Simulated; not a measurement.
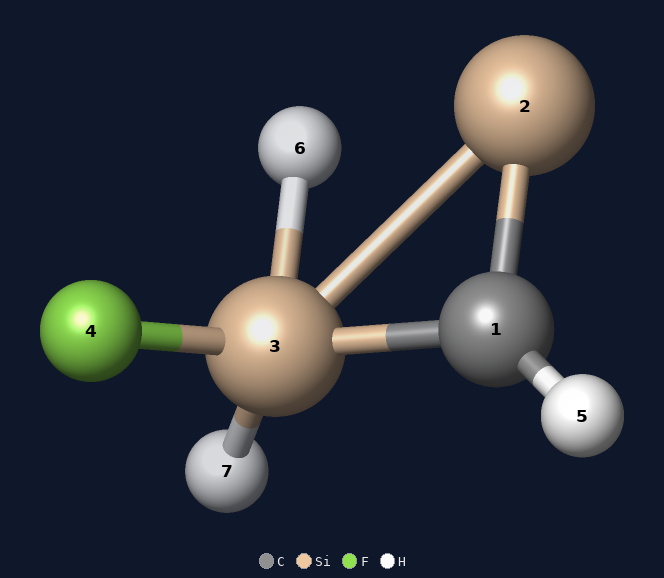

Atoms carry their numbers in the input. The geometry was computed by an optimisation with PBE0-D4/def2-TZVP. No frequency run is at hand to confirm it as a minimum.

Give the bond lengths.

| bond | length (Å) |
| --- | --- |
| C1–Si2 | 1.752 |
| C1–Si3 | 1.759 |
| C1–H5 | 1.079 |
| Si2–Si3 | 2.498 |
| Si3–F4 | 1.597 |
| Si3–H6 | 1.598 |
| Si3–H7 | 1.476 |

The PBE0-D4/def2-TZVP run behind this (7 atoms in its input) took 14 s of wall time on 2 threads of Intel Xeon Platinum 8488C. The host was shared, so the time is rough. The program was a development build.
